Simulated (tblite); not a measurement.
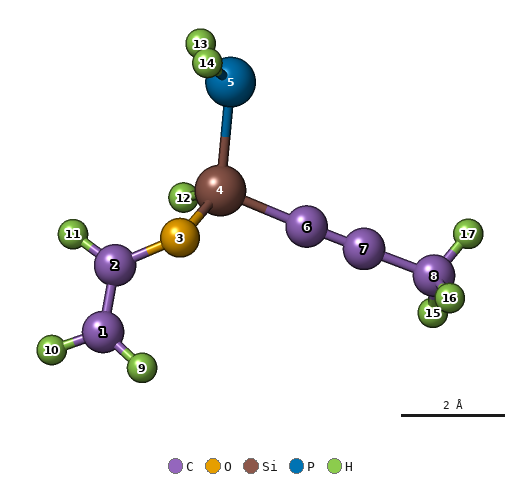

Fig. 1: The structure as given in the input (ball-and-stick view, seen at a tilt; atoms are numbered from 1 in the order of the input).

# Geometry relaxation, with input and output: C5H9OPSi (part 1 of 4)

C5H9OPSi, computed with GFN2-xTB geometry optimisation, gas phase (tblite 0.8.0).

It belongs to a series of runs on one base structure; here: constitutional isomer.

Output
```
step      E/eV     max force
  0    -639.76374    2.287
  1    -640.02849    1.607
  2    -640.19958    4.677
  3    -640.36641    2.843
  4    -640.49166    1.659
  5    -640.60932    0.681
  6    -640.65104    0.463
  7    -640.67204    0.289
  8    -640.68203    0.208
  9    -640.68725    0.240
 10    -640.69627    0.297
 11    -640.70368    0.270
 12    -640.71155    0.265
 13    -640.71947    0.273
 14    -640.72850    0.282
 15    -640.73705    0.278
 16    -640.74415    0.180
 17    -640.74897    0.164
 18    -640.75246    0.141
 19    -640.75620    0.173
 20    -640.76082    0.203
 21    -640.76580    0.172
 22    -640.77042    0.174
 23    -640.77478    0.150
 24    -640.77943    0.162
 25    -640.78419    0.160
 26    -640.78832    0.136
 27    -640.79111    0.094
 28    -640.79277    0.081
 29    -640.79406    0.074
 30    -640.79557    0.083
 31    -640.79725    0.088
 32    -640.79868    0.089
 33    -640.79968    0.079
 34    -640.80046    0.075
 35    -640.80127    0.071
 36    -640.80202    0.065
 37    -640.80252    0.057
 38    -640.80287    0.051
 39    -640.80325    0.046
 40    -640.80372    0.055
 41    -640.80423    0.057
 42    -640.80471    0.066
 43    -640.80525    0.066
 44    -640.80608    0.100
 45    -640.80758    0.130
 46    -640.80965    0.120
 47    -640.81130    0.097
 48    -640.81246    0.068
 49    -640.81355    0.082
 50    -640.81449    0.109
 51    -640.81613    0.104
 52    -640.81799    0.123
 53    -640.81966    0.116
 54    -640.82124    0.105
 55    -640.82302    0.111
 56    -640.82465    0.103
 57    -640.82673    0.160
 58    -640.82893    0.133
 59    -640.83158    0.102
 60    -640.83293    0.090
 61    -640.83487    0.122
 62    -640.83668    0.186
 63    -640.83863    0.148
 64    -640.84030    0.166
 65    -640.84183    0.101
 66    -640.84299    0.072
 67    -640.84391    0.104
 68    -640.84515    0.112
 69    -640.84643    0.098
 70    -640.84716    0.117
 71    -640.84835    0.129
 72    -640.84920    0.104
 73    -640.85037    0.109
 74    -640.85195    0.128
 75    -640.85388    0.120
 76    -640.85594    0.105
 77    -640.85788    0.118
 78    -640.85896    0.127
 79    -640.86041    0.125
 80    -640.86167    0.109
 81    -640.86429    0.119
 82    -640.86629    0.150
 83    -640.86981    0.171
 84    -640.87324    0.169
 85    -640.87429    0.339
 86    -640.87744    0.101
 87    -640.87879    0.072
 88    -640.88034    0.071
 89    -640.88123    0.095
 90    -640.88307    0.119
 91    -640.88517    0.116
 92    -640.88766    0.109
 93    -640.89001    0.097
 94    -640.89220    0.079
 95    -640.89346    0.091
 96    -640.89377    0.163
 97    -640.89474    0.065
 98    -640.89511    0.045
 99    -640.89568    0.051
100    -640.89618    0.064
101    -640.89699    0.071
102    -640.89768    0.069
103    -640.89852    0.075
104    -640.89956    0.078
105    -640.90070    0.093
106    -640.90164    0.078
107    -640.90218    0.169
108    -640.90266    0.045
109    -640.90308    0.108
110    -640.90360    0.102
111    -640.90451    0.078
112    -640.90584    0.079
113    -640.90745    0.106
114    -640.90983    0.144
115    -640.91280    0.120
116    -640.91578    0.126
117    -640.91786    0.102
118    -640.91865    0.101
119    -640.91962    0.112
120    -640.92060    0.099
121    -640.92272    0.079
122    -640.92666    0.151
123    -640.93065    0.265
124    -640.93519    0.235
125    -640.94152    0.222
126    -640.94331    0.421
127    -640.94900    0.335
128    -640.95382    0.156
129    -640.95827    0.201
130    -640.96225    0.218
131    -640.96571    0.151
132    -640.96734    0.095
133    -640.96958    0.138
134    -640.97128    0.128
135    -640.97276    0.100
136    -640.97413    0.092
137    -640.97496    0.072
138    -640.97550    0.059
139    -640.97587    0.049
140    -640.97625    0.044
141    -640.97655    0.048
142    -640.97691    0.053
143    -640.97737    0.056
144    -640.97809    0.063
145    -640.97904    0.076
146    -640.98039    0.082
147    -640.98221    0.111
148    -640.98426    0.090
149    -640.98579    0.106
150    -640.98730    0.112
151    -640.98848    0.155
152    -640.99050    0.131
153    -640.99335    0.156
154    -640.99731    0.149
155    -640.99776    0.315
156    -641.00120    0.139
157    -641.00238    0.114
158    -641.00468    0.133
159    -641.00574    0.101
160    -641.00728    0.087
161    -641.00842    0.088
162    -641.00941    0.074
163    -641.01028    0.074
164    -641.01086    0.100
165    -641.01112    0.103
166    -641.01157    0.047
167    -641.01179    0.029
168    -641.01195    0.025
169    -641.01202    0.029
170    -641.01212    0.027
171    -641.01226    0.028
172    -641.01241    0.025
173    -641.01251    0.032
174    -641.01260    0.033
175    -641.01270    0.036
176    -641.01286    0.036
177    -641.01308    0.038
178    -641.01337    0.045
179    -641.01373    0.054
180    -641.01416    0.048
181    -641.01454    0.048
182    -641.01482    0.040
183    -641.01474    0.092
184    -641.01512    0.027
185    -641.01521    0.021
186    -641.01540    0.054
187    -641.01546    0.039
188    -641.01559    0.024
189    -641.01567    0.018
190    -641.01576    0.016
191    -641.01584    0.024
192    -641.01592    0.025
193    -641.01598    0.022
194    -641.01598    0.042
195    -641.01608    0.034
196    -641.01614    0.020
197    -641.01632    0.034
198    -641.01643    0.031
199    -641.01664    0.046
200    -641.01692    0.023
201    -641.01709    0.081
202    -641.01739    0.058
203    -641.01790    0.066
204    -641.01060    0.388
205    -641.01831    0.070
206    -641.01855    0.068
207    -641.01901    0.063
208    -641.01882    0.130
209    -641.01950    0.034
210    -641.01972    0.038
211    -641.01998    0.111
212    -641.02060    0.029
213    -641.02082    0.030
214    -641.02040    0.105
215    -641.02110    0.052
216    -641.02118    0.031
217    -641.02125    0.029
218    -641.02128    0.013
219    -641.02131    0.019
220    -641.02134    0.018
221    -641.02136    0.019
222    -641.02141    0.015
223    -641.02144    0.013
224    -641.02147    0.017
225    -641.02152    0.021
226    -641.02159    0.027
227    -641.02169    0.033
228    -641.02185    0.039
229    -641.02202    0.034
230    -641.02215    0.019
231    -641.02221    0.020
232    -641.02224    0.015
233    -641.02227    0.008
```

Trajectory as extended XYZ (Å, eV, eV/Å), 48 of the 234 frames kept, from step=0 to step=233
```
17
Properties=species:S:1:pos:R:3:forces:R:3 step=0 energy=-639.76374
C    -3.1270   -1.5428    0.2865    0.1580   0.4290   0.0650
C    -2.6922   -0.2823    0.2326    0.9060  -1.1430   0.9950
O    -1.4915    0.0950    0.8739   -0.7000   0.5420  -2.1090
Si   -0.2857    0.8807   -0.0704   -1.5010  -0.9580   0.5870
P     0.0578    2.9696    0.4554    1.5050   1.0990   0.5410
C     1.2760   -0.0415    0.2230    0.7840  -0.4680   0.2230
C     2.3241   -0.6243    0.4022    0.1360   0.0680   0.0620
C     3.6030   -1.3235    0.6211   -0.7200   0.2300  -0.3000
H    -2.5863   -2.3291    0.8222   -0.3660   0.4550  -0.3780
H    -4.0668   -1.7678   -0.2179    0.4440  -0.1400   0.3510
H    -3.3042    0.4208   -0.3161    0.5260   0.4810   0.1790
H    -0.6484    0.8088   -1.4826   -0.0420  -0.0870  -0.1410
H    -0.1095    3.7656   -0.7270   -0.7490  -0.5050   1.1220
H    -0.6777    3.4299    1.5847   -0.2490  -0.1150  -1.3210
H     3.7141   -2.0621   -0.2020   -0.0460   0.1490   0.7850
H     3.5732   -1.7766    1.6409    0.2420   0.1980  -0.9560
H     4.4344   -0.6085    0.5133   -0.3300  -0.2360   0.2940
17
Properties=species:S:1:pos:R:3:forces:R:3 step=5 energy=-640.60932
C    -3.1288   -1.5470    0.2990    0.0730   0.0240   0.0620
C    -2.6976   -0.3046    0.2386    0.4660  -0.1840   0.1410
O    -1.5288    0.1293    0.7655    0.5080   0.2480  -0.1120
Si   -0.2984    0.8737   -0.0655   -0.4420   0.2390   0.2050
P     0.2639    3.0072    0.5195    0.1140   0.1390   0.0820
C     1.2601   -0.0508    0.2375    0.2690  -0.2640   0.0910
C     2.3182   -0.6086    0.4039   -0.0610   0.0170  -0.0370
C     3.5742   -1.2998    0.5994   -0.0710  -0.0730   0.0240
H    -2.5960   -2.3267    0.8075    0.0730  -0.0190   0.0110
H    -4.0478   -1.7869   -0.1864   -0.2890  -0.1820   0.0230
H    -3.2392    0.4514   -0.2820   -0.4300   0.4210  -0.3180
H    -0.6499    0.8012   -1.4866    0.0220   0.0540  -0.0940
H    -0.2206    3.7116   -0.5994   -0.1480  -0.3370   0.4490
H    -0.7290    3.4232    1.4229    0.0150  -0.2390  -0.5190
H     3.7075   -2.0756   -0.1529   -0.0670   0.0070  -0.0850
H     3.5931   -1.7728    1.5778   -0.0650  -0.0260   0.1270
H     4.4123   -0.6127    0.5405    0.0320   0.1740  -0.0500
17
Properties=species:S:1:pos:R:3:forces:R:3 step=10 energy=-640.69627
C    -3.1217   -1.5332    0.3024    0.0120  -0.0810   0.0240
C    -2.6767   -0.2931    0.2244   -0.0490   0.0310  -0.0080
O    -1.5048    0.1481    0.7466   -0.0220   0.0610  -0.0660
Si   -0.2892    0.9071   -0.0619    0.1080  -0.1360  -0.0760
P     0.3074    3.0129    0.5414    0.1510  -0.1290   0.0670
C     1.2536   -0.0671    0.2449   -0.0810   0.0410  -0.0240
C     2.3170   -0.6131    0.4021    0.0450  -0.0630   0.0420
C     3.5734   -1.3034    0.6035   -0.1010   0.0430  -0.0200
H    -2.5861   -2.3206    0.8027    0.0970   0.0840   0.0000
H    -4.0585   -1.8043   -0.1543    0.0320   0.0840   0.1020
H    -3.2569    0.4659   -0.2897    0.0130   0.0390  -0.0230
H    -0.6408    0.8203   -1.4915    0.0710   0.1260   0.0330
H    -0.2573    3.6564   -0.5345   -0.0500   0.0080  -0.2080
H    -0.7479    3.3787    1.3406   -0.2260  -0.1140   0.1560
H     3.6966   -2.0718   -0.1595    0.0120   0.0000   0.0100
H     3.5843   -1.7734    1.5870    0.0070   0.0110  -0.0160
H     4.4006   -0.5972    0.5354   -0.0190  -0.0060   0.0070
17
Properties=species:S:1:pos:R:3:forces:R:3 step=15 energy=-640.73705
C    -3.0972   -1.5127    0.3135   -0.0100   0.0830   0.0630
C    -2.6742   -0.2664    0.2060   -0.0940  -0.0290  -0.0010
O    -1.4992    0.1840    0.7055   -0.1070  -0.0050  -0.0090
Si   -0.2559    0.8971   -0.0816   -0.1100   0.1940  -0.0200
P     0.3001    2.9914    0.5688   -0.2660   0.0800  -0.0100
C     1.2509   -0.0909    0.2420   -0.0310  -0.0520  -0.0290
C     2.3092   -0.6360    0.4135   -0.0220   0.0260  -0.0240
C     3.5633   -1.3071    0.6089    0.1230  -0.0410  -0.0030
H    -2.5219   -2.2770    0.8030    0.0440   0.0280   0.0130
H    -4.0611   -1.7843   -0.0761    0.0270  -0.0370   0.0080
H    -3.2764    0.4794   -0.3068    0.0700   0.0210   0.0520
H    -0.5966    0.9034   -1.5019    0.0330   0.0000  -0.2070
H    -0.2652    3.5898   -0.5564    0.0750  -0.0340   0.1730
H    -0.8250    3.2581    1.3421    0.0690  -0.0610  -0.0930
H     3.6906   -2.0613   -0.1656    0.0420  -0.1160   0.0580
H     3.5754   -1.7679    1.5954    0.0980  -0.0700  -0.0330
H     4.3763   -0.5875    0.5292    0.0580   0.0120   0.0630
17
Properties=species:S:1:pos:R:3:forces:R:3 step=20 energy=-640.76082
C    -3.0905   -1.4914    0.3383   -0.0050  -0.0420  -0.0070
C    -2.6858   -0.2457    0.1983    0.0520   0.0570   0.0440
O    -1.5081    0.2163    0.6723    0.0930   0.0610  -0.0380
Si   -0.2548    0.9131   -0.1132    0.0600  -0.1690  -0.0960
P     0.2666    2.9819    0.5979    0.0580  -0.0390   0.0470
C     1.2365   -0.1135    0.2281    0.0970  -0.0200  -0.0470
C     2.3026   -0.6465    0.4113    0.0070  -0.0330  -0.0180
C     3.5696   -1.3137    0.6107   -0.0580  -0.0030   0.0120
H    -2.4756   -2.2356    0.8073    0.0290  -0.0170   0.0820
H    -4.0542   -1.7902   -0.0230   -0.0610  -0.0550  -0.0230
H    -3.2838    0.4995   -0.3070   -0.1430   0.0780  -0.0380
H    -0.5550    0.9536   -1.5545    0.0330  -0.0470   0.0300
H    -0.2686    3.5596   -0.5358   -0.0310   0.1580   0.0060
H    -0.8865    3.1761    1.3256   -0.1360   0.0620   0.0430
H     3.7034   -2.0831   -0.1511    0.0350   0.0500   0.0180
H     3.5996   -1.7847    1.5932   -0.0110   0.0230  -0.0010
H     4.3775   -0.5837    0.5412   -0.0180  -0.0650  -0.0140
17
Properties=species:S:1:pos:R:3:forces:R:3 step=25 energy=-640.78419
C    -3.0837   -1.4684    0.3607    0.0320   0.0110   0.0060
C    -2.7009   -0.2141    0.1979   -0.0570  -0.0770  -0.0860
O    -1.5064    0.2581    0.6245   -0.1100  -0.0320  -0.0840
Si   -0.2321    0.8936   -0.1729   -0.0050   0.1350   0.0860
P     0.2163    2.9592    0.6354   -0.0710   0.0110   0.0210
C     1.2513   -0.1393    0.1858   -0.0220   0.0340  -0.0530
C     2.3101   -0.6741    0.3992    0.0180  -0.0270   0.0080
C     3.5754   -1.3302    0.6199    0.0810  -0.0360  -0.0090
H    -2.4389   -2.1877    0.8375   -0.0200   0.0490  -0.0120
H    -4.0453   -1.8163    0.0223    0.0850   0.1130   0.0600
H    -3.3299    0.5240   -0.2984    0.0590  -0.0890   0.0810
H    -0.5034    0.9673   -1.6142    0.0100  -0.0800  -0.0100
H    -0.2715    3.6054   -0.4899    0.0250   0.0260   0.0550
H    -0.9801    3.1309    1.3175    0.0390  -0.0430  -0.0620
H     3.7334   -2.0963   -0.1355   -0.0080  -0.0730  -0.0790
H     3.6180   -1.7981    1.6008   -0.0970   0.0080   0.0790
H     4.3807   -0.6020    0.5489    0.0400   0.0720  -0.0010
17
Properties=species:S:1:pos:R:3:forces:R:3 step=30 energy=-640.79557
C    -3.0695   -1.4528    0.3804    0.0120  -0.0090   0.0080
C    -2.7073   -0.2016    0.1771    0.0160   0.0140   0.0230
O    -1.5142    0.2911    0.5672    0.0390   0.0160   0.0200
Si   -0.2144    0.9032   -0.1993    0.0300  -0.0060  -0.0120
P     0.1812    2.9479    0.6735   -0.0050   0.0440  -0.0180
C     1.2617   -0.1520    0.1509    0.0250   0.0370   0.0170
C     2.3122   -0.6957    0.3893    0.0050   0.0340  -0.0550
C     3.5839   -1.3453    0.6226   -0.0540   0.0210  -0.0160
H    -2.4020   -2.1469    0.8547    0.0430  -0.0700   0.0080
H    -4.0346   -1.8081    0.0797   -0.0730  -0.0060   0.0150
H    -3.3609    0.5277   -0.2881   -0.0340  -0.0070  -0.0620
H    -0.4580    0.9705   -1.6470    0.0150  -0.0380   0.0030
H    -0.2715    3.6254   -0.4484    0.0510   0.0050   0.0360
H    -1.0505    3.0667    1.2928   -0.0170  -0.0120   0.0140
H     3.7495   -2.1144   -0.1341    0.0030   0.0190   0.0700
H     3.6061   -1.8009    1.6138   -0.0200   0.0180  -0.0700
H     4.3813   -0.6025    0.5544   -0.0350  -0.0600   0.0180
17
Properties=species:S:1:pos:R:3:forces:R:3 step=35 energy=-640.80127
C    -3.0643   -1.4556    0.3887   -0.0060  -0.0110   0.0070
C    -2.7054   -0.2038    0.1749    0.0100  -0.0120   0.0140
O    -1.5129    0.3003    0.5548   -0.0100   0.0070  -0.0050
Si   -0.2090    0.9144   -0.2058   -0.0370  -0.0060  -0.0320
P     0.1721    2.9549    0.6873    0.0160  -0.0390   0.0480
C     1.2705   -0.1330    0.1411   -0.0070   0.0300   0.0140
C     2.3170   -0.6886    0.3644    0.0020   0.0120   0.0000
C     3.5771   -1.3469    0.6175    0.0150  -0.0130   0.0050
H    -2.3935   -2.1549    0.8570   -0.0310   0.0090  -0.0220
H    -4.0407   -1.8007    0.1014    0.0400  -0.0170   0.0350
H    -3.3732    0.5124   -0.2963    0.0490  -0.0110  -0.0040
H    -0.4425    0.9390   -1.6554   -0.0010   0.0320  -0.0160
H    -0.2529    3.6550   -0.4268    0.0040   0.0160  -0.0300
H    -1.0708    3.0581    1.2890   -0.0070   0.0100  -0.0080
H     3.7559   -2.1256   -0.1218   -0.0180  -0.0220  -0.0480
H     3.5840   -1.7977    1.6080   -0.0510  -0.0030   0.0490
H     4.3815   -0.6150    0.5617    0.0330   0.0200  -0.0070
17
Properties=species:S:1:pos:R:3:forces:R:3 step=40 energy=-640.80372
C    -3.0595   -1.4554    0.3975    0.0150   0.0010   0.0010
C    -2.7019   -0.2051    0.1741   -0.0120  -0.0110  -0.0140
O    -1.5122    0.3094    0.5441    0.0100  -0.0380  -0.0030
Si   -0.2091    0.9186   -0.2188    0.0260   0.0210   0.0200
P     0.1652    2.9474    0.7026   -0.0220   0.0090  -0.0380
C     1.2743   -0.1195    0.1402    0.0090  -0.0100  -0.0190
C     2.3190   -0.6826    0.3542    0.0080   0.0130   0.0030
C     3.5742   -1.3498    0.6163   -0.0160   0.0090   0.0010
H    -2.3865   -2.1561    0.8563    0.0220  -0.0080   0.0390
H    -4.0380   -1.8045    0.1282   -0.0080  -0.0060  -0.0130
H    -3.3681    0.5063   -0.3042   -0.0120   0.0020   0.0030
H    -0.4317    0.9465   -1.6690   -0.0150   0.0290  -0.0210
H    -0.2394    3.6603   -0.4162    0.0320  -0.0150   0.0420
H    -1.0894    3.0451    1.2813   -0.0030   0.0190  -0.0090
H     3.7511   -2.1318   -0.1232   -0.0230   0.0240   0.0300
H     3.5597   -1.7949    1.6117    0.0040   0.0040  -0.0340
H     4.3852   -0.6217    0.5644   -0.0150  -0.0410   0.0110
```

The GFN2-xTB geometry optimisation behind this (17 atoms in its input) needed 3.4 s of wall time on one thread of Arm Neoverse N1, with a peak memory of 0.18 GiB. The host was shared with other jobs, which can slow a run.
